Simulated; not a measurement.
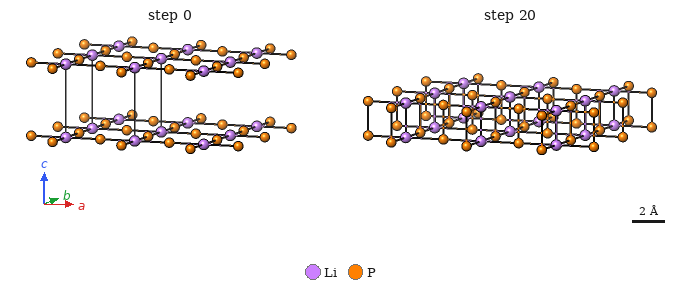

The structure of solid LiP2 (a generated structure, set up in P4/mmm) before (left) and after (right) a relaxation, at one scale.

The picture is a ball-and-stick view of the cell of the calculation, repeated 2 × 2 × 1 with one cell outlined, seen slightly off an axis.

The calculation used an electronic-structure code, DFT PBE, scalar-relativistic, plane waves, PAW.

Input file:
```yaml
crystal:
  lattice:
    - [4.65692999, 0.0, 0.0]
    - [0.0, 4.65692999, 0.0]
    - [0.0, 0.0, 4.65692999]
  atoms:
    - { symbol: Li, position: [0.0, 0.0, 0.0] }
    - { symbol: P, position: [0.5, 0.0, 0.0] }
    - { symbol: P, position: [0.0, 0.5, 0.0] }
basis:
  ecutwfc: 420
kpoints:
  mp_grid: { grid: [10, 10, 10] }
hamiltonian:
  xc: pbe
scf:
  occupations: { method: gaussian, width: 0.1 }
output:
  forces: true
  stress: true
  eigenvalues: true
relax:
  adjacent_minimum: "off"
  f_tol: 0.01
  max_steps: 80
  cell: { stress_tol: 0.05 }
```

Run as
```bash
dft run input.yaml --threads 1 --pin off --max-ram 2048MiB --backend cpu --events-out ev --progress --plain --runs-dir out
```

Q: What changed between the two?

A: No atom moves by more than 0.005 Å relative to the cell. The drawn cell changes as follows: a = b 4.657 → 5.079 Å (+9.1 %), c 4.657 → 2.186 Å (−53.1 %); the volume changes by −44.2 %. Among the contacts that change: P2–P2 4.657 → 2.186 Å, Li1–Li1 4.657 → 2.186 Å, Li1–P2 2.328 → 2.540 Å. The space group stays P4/mmm (No. 123). Over 17 accepted moves (20 points after the start) the energy falls by 888 meV per atom. All forces vanish by symmetry, so only the cell relaxes. The pressure goes from −3.99 to 0.01 GPa. The line search rejected the trial step at point 14 of the run, counted from 0. At 2 points the geometry stayed and the basis and grid were re-selected for the new cell (energy shift of 0.5 meV per atom at most each time). The run took 5.5 min on 1 thread of Arm Neoverse N1 (shared host), peak memory 0.45 GiB.
